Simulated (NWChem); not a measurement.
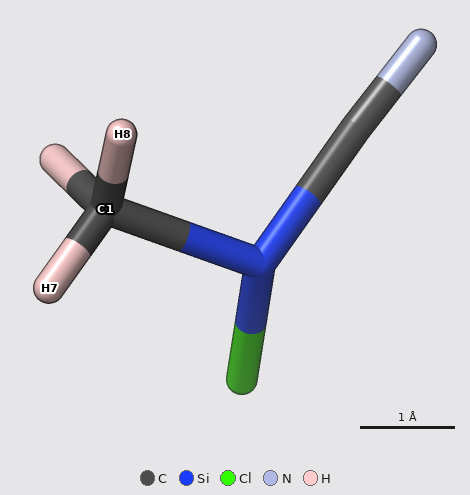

Fig. 1: The structure as given in the input (stick view, seen at a tilt; atoms are numbered from 1 in the order of the input). Bond lengths as drawn: Cl–Si 2.05 Å, C–H 1.09 to 1.26 Å, C–N 1.15 Å and C–Si 1.84 to 1.86 Å.

**Run report: C2H3ClNSi, single-point calculation (part 1 of 3)**

System: C2H3ClNSi, multiplicity 2.
Method: HF/3-21G, UHF (NWChem 7.3.0).

A bond length was changed on purpose from its optimised value.

### The program's output
```
Northwest Computational Chemistry Package (NWChem) 7.3.0
             --------------------------------------------------------

           Job information
           ---------------

    nwchem branch   = 7.3.0
    use scalapack   = T
    input           = run.nw
    prefix          = run.
    data base       = ./run.db
    status          = startup
    nproc           =        1

           Memory information
           ------------------

    heap     =     28835840 doubles =      220.0 Mbytes
    stack    =    115343357 doubles =      880.0 Mbytes
    global   =    144179200 doubles =     1100.0 Mbytes (distinct from heap & stack)
    total    =    288358397 doubles =     2200.0 Mbytes
    verify   = yes
    hardfail = no

           Directory information
           ---------------------

  0 permanent = .
  0 scratch   = .

                                NWChem Input Module
                                -------------------

                             Geometry "geometry" -> ""
                             -------------------------

 Output coordinates in a.u. (scale by  1.000000000 to convert to a.u.)

  No.       Tag          Charge          X              Y              Z
 ---- ---------------- ---------- -------------- -------------- --------------
    1 C                    6.0000    -1.06319582    -1.14650440     1.53875107
    2 Si                  14.0000     1.41177848     1.10793887     0.48579567
    3 Cl                  17.0000     4.97277839    -0.29234819     1.02890296
    4 C                    6.0000     1.04687237     1.75252445    -2.91533340
    5 N                    7.0000     0.73695728     2.33663879    -4.99384317
    6 H                    1.0000    -0.85475903    -2.93550812     0.52623581
    7 H                    1.0000    -0.90275807    -1.49988318     3.56340364
    8 H                    1.0000    -3.21196749    -0.24944385     1.07978951

      Atomic Mass
      -----------

      C                 12.000000
      Si                27.976930
      Cl                34.968850
      N                 14.003070
      H                  1.007825

 Effective nuclear repulsion energy (a.u.)     237.8759751742

            Nuclear Dipole moment (a.u.)
            ----------------------------
        X                 Y               Z
 ---------------- ---------------- ----------------
   104.3934070200    25.8489816300   -13.7544775100

            XYZ format geometry
            -------------------
     8
 geometry
 C                    -0.56261904    -0.60670404     0.81427206
 Si                    0.74708105     0.58629604     0.25707202
 Cl                    2.63148119    -0.15470401     0.54447204
 C                     0.55398104     0.92739607    -1.54272811
 N                     0.38998103     1.23649609    -2.64262819
 H                    -0.45231903    -1.55340411     0.27847202
 H                    -0.47771903    -0.79370406     1.88567214
 H                    -1.69970012    -0.13200001     0.57140004

 ==============================================================================
                                internuclear distances
 ------------------------------------------------------------------------------
       center one      |      center two      | atomic units |       a.u.
 ------------------------------------------------------------------------------
    2 Si               |   1 C                |     3.50952  |     3.50952
    3 Cl               |   2 Si               |     3.86478  |     3.86478
    4 C                |   2 Si               |     3.48085  |     3.48085
    5 N                |   4 C                |     2.18116  |     2.18116
    6 H                |   1 C                |     2.06620  |     2.06620
    7 H                |   1 C                |     2.06151  |     2.06151
 ------------------------------------------------------------------------------
                         number of included internuclear distances:          6
 ==============================================================================

 ==============================================================================
                                 internuclear angles
 ------------------------------------------------------------------------------
        center 1       |       center 2       |       center 3       |  degrees
 ------------------------------------------------------------------------------
    2 Si               |   1 C                |   6 H                |   109.76
    2 Si               |   1 C                |   7 H                |   110.48
    6 H                |   1 C                |   7 H                |   108.97
    1 C                |   2 Si               |   3 Cl               |   112.02
    1 C                |   2 Si               |   4 C                |   109.77
    3 Cl               |   2 Si               |   4 C                |   107.52
    2 Si               |   4 C                |   5 N                |   174.62
 ------------------------------------------------------------------------------
                            number of included internuclear angles:          7
 ==============================================================================

 Summary of "ao basis" -> "" (spherical)
 ------------------------------------------------------------------------------
       Tag                 Description            Shells   Functions and Types
 ---------------- ------------------------------  ------  ---------------------
 *                           3-21G                    on all atoms

                      Basis "ao basis" -> "ao basis" (spherical)
                      -----
  [basis functions not shown]

 Summary of "ao basis" -> "ao basis" (spherical)
 ------------------------------------------------------------------------------
       Tag                 Description            Shells   Functions and Types
 ---------------- ------------------------------  ------  ---------------------
 C                           3-21G                   5        9   3s2p
 Si                          3-21G                   7       13   4s3p
 Cl                          3-21G                   7       13   4s3p
 N                           3-21G                   5        9   3s2p
 H                           3-21G                   2        2   2s

                                 NWChem SCF Module
                                 -----------------

  ao basis        = "ao basis"
  functions       =    59
  atoms           =     8
  alpha electrons =    27
  beta  electrons =    26
  charge          =   0.00
  wavefunction    = UHF
  input vectors   = atomic
  output vectors  = ./run.movecs
  use symmetry    = F
  symmetry adapt  = F

 Summary of "ao basis" -> "ao basis" (spherical)
 ------------------------------------------------------------------------------
       Tag                 Description            Shells   Functions and Types
 ---------------- ------------------------------  ------  ---------------------
 C                           3-21G                   5        9   3s2p
 Si                          3-21G                   7       13   4s3p
 Cl                          3-21G                   7       13   4s3p
 N                           3-21G                   5        9   3s2p
 H                           3-21G                   2        2   2s

 Forming initial guess at       0.0s

      Superposition of Atomic Density Guess
      -------------------------------------

 Sum of atomic energies:        -875.04695689

      Non-variational initial energy
      ------------------------------

 Total energy =    -876.871587
 1-e energy   =   -1680.548130
 2-e energy   =     565.800568
 HOMO         =      -0.137482
 LUMO         =       0.018644

 Starting SCF solution at       0.1s

 ----------------------------------------------
         Quadratically convergent UHF

 Convergence threshold     :          1.000E-08
 Maximum no. of iterations :           80
 Integral*density screening:          1.000E-10
 ----------------------------------------------

              iter       energy          gnorm     gmax       time
             ----- ------------------- --------- --------- --------
                 1     -875.8100596409  7.04D-01  1.39D-01      0.4
                 2     -875.8875846373  3.02D-01  5.97D-02      0.8
                 3     -875.9076533931  1.62D-02  2.81D-03      1.5
  ga_iter_lsolve: convergence stagnant ... aborting solve

 Disabled NR: increased maxiter to  90

                 4     -875.9077913066  1.46D-02  2.43D-03      2.4
                 5     -875.9079224418  1.85D-02  2.87D-03      2.8
                 6     -875.9081116007  2.19D-02  3.99D-03      3.2
                 7     -875.9082210958  1.28D-02  2.03D-03      3.5
                 8     -875.9083190659  1.24D-02  2.46D-03      3.9
                 9     -875.9083619406  7.12D-03  1.22D-03      4.3
                10     -875.9083831329  5.52D-03  1.48D-03      4.7
                11     -875.9083943832  3.44D-03  4.27D-04      5.1
                12     -875.9083969277  1.59D-03  3.13D-04      5.3
                13     -875.9083975093  9.41D-04  1.90D-04      5.5
                14     -875.9083978846  7.79D-04  1.39D-04      6.0
                15     -875.9083981114  6.51D-04  1.05D-04      6.4
                16     -875.9083983215  6.80D-04  1.53D-04      6.8
                17     -875.9083984822  5.74D-04  9.76D-05      7.2
                18     -875.9083985919  3.93D-04  6.18D-05      7.6
                19     -875.9083986328  2.41D-04  4.30D-05      8.0
                20     -875.9083986513  1.35D-04  3.72D-05      8.4
                21     -875.9083986574  1.09D-04  1.98D-05      8.9
                22     -875.9083986601  4.90D-05  6.72D-06      9.1
                23     -875.9083986613  3.74D-05  6.50D-06      9.5
                24     -875.9083986616  2.26D-05  3.52D-06      9.7
                25     -875.9083986618  1.36D-05  1.93D-06     10.2
                26     -875.9083986618  8.38D-06  1.41D-06     10.6
                27     -875.9083986618  5.30D-06  7.45D-07     11.0
                28     -875.9083986619  3.63D-06  6.13D-07     11.4
                29     -875.9083986619  3.66D-06  6.14D-07     11.8
                30     -875.9083986619  3.53D-06  5.52D-07     12.2
                31     -875.9083986619  2.73D-06  4.76D-07     12.6
                32     -875.9083986619  2.28D-06  3.41D-07     13.1
                33     -875.9083986619  1.29D-06  2.55D-07     13.5
                34     -875.9083986619  7.34D-07  1.19D-07     13.7
                35     -875.9083986619  3.83D-07  5.34D-08     14.1
                36     -875.9083986619  2.63D-07  3.46D-08     14.3
                37     -875.9083986619  1.36D-07  2.24D-08     14.7
                38     -875.9083986619  9.04D-08  1.31D-08     15.1
                39     -875.9083986619  3.62D-08  5.10D-09     15.3
                40     -875.9083986619  2.33D-08  3.28D-09     15.8
                41     -875.9083986619  1.64D-08  2.38D-09     16.2
                42     -875.9083986619  9.87D-09  1.15D-09     16.4

       Final UHF  results
       ------------------

         Total SCF energy =   -875.908398661867
      One electron energy =  -1681.204149994494
      Two electron energy =    567.419776158455
 Nuclear repulsion energy =    237.875975174173

                       Sz =      0.5000
                 Sz(Sz+1) =      0.7500
                      S^2 =      0.8196

        Time for solution =     16.2s

          Final alpha eigenvalues
          -----------------------

              1
    1 -104.1150
    2  -68.4039
    3  -15.5390
    4  -11.2167
    5  -11.2155
    6  -10.5113
    7   -7.9749
    8   -7.9709
    9   -7.9700
   10   -6.2079
   11   -4.3083
   12   -4.3015
   13   -4.2994
   14   -1.2708
   15   -1.1354
   16   -0.9877
   17   -0.7943
   18   -0.6300
   19   -0.6051
   20   -0.5830
   21   -0.5572
   22   -0.5393
   23   -0.5251
   24   -0.5026
   25   -0.4886
   26   -0.4726
   27   -0.3640
   28    0.0925
   29    0.1294
   30    0.2178
   31    0.2201
   32    0.2480
   33    0.2865
   34    0.2925
   35    0.3135
   36    0.3834
   37    0.4443

          Final beta eigenvalues
          ----------------------

              1
    1 -104.1140
    2  -68.3971
    3  -15.5262
    4  -11.2238
    5  -11.2155
    6  -10.5101
    7   -7.9734
    8   -7.9694
    9   -7.9679
   10   -6.1971
   11   -4.2968
   12   -4.2940
   13   -4.2848
   14   -1.2486
   15   -1.1249
   16   -0.9792
   17   -0.7785
   18   -0.6058
   19   -0.5976
   20   -0.5742
   21   -0.5426
   22   -0.5279
   23   -0.5005
   24   -0.4810
   25   -0.4748
   26   -0.4684
   27    0.0089
   28    0.1235
   29    0.1620
   30    0.2284
   31    0.2363
   32    0.2591
   33    0.2904
   34    0.3044
   35    0.3212
   36    0.3916
   37    0.4931

                    UHF Final Alpha Molecular Orbital Analysis
                    ------------------------------------------

 Vector   14  Occ=1.000000D+00  E=-1.270755D+00
              MO Center=  4.5D-01,  1.1D+00, -2.2D+00, r^2= 5.4D-01
   Bfn.  Coefficient  Atom+Function         Bfn.  Coefficient  Atom+Function
  ----- ------------  ---------------      ----- ------------  ---------------
    50      0.657221  5 N  s                 45     -0.201885  5 N  s
    40     -0.194642  4 C  pz                46      0.195423  5 N  s
    49      0.171162  5 N  pz                37      0.157569  4 C  s
    53      0.156712  5 N  pz

 Vector   15  Occ=1.000000D+00  E=-1.135404D+00
              MO Center=  2.3D+00, -5.5D-02,  5.0D-01, r^2= 1.1D+00
   Bfn.  Coefficient  Atom+Function         Bfn.  Coefficient  Atom+Function
  ----- ------------  ---------------      ----- ------------  ---------------
    28      0.535967  3 Cl s                 32      0.517753  3 Cl s
    24     -0.439327  3 Cl s
```

Time and hardware: the NWChem run behind this (8 atoms in its input) took 17 s on one thread of Intel Xeon Platinum 8259CL (Skylake/Cascade Lake). The command was `nwchem run.nw > run.out`. The host was shared with other jobs, which can slow a run.
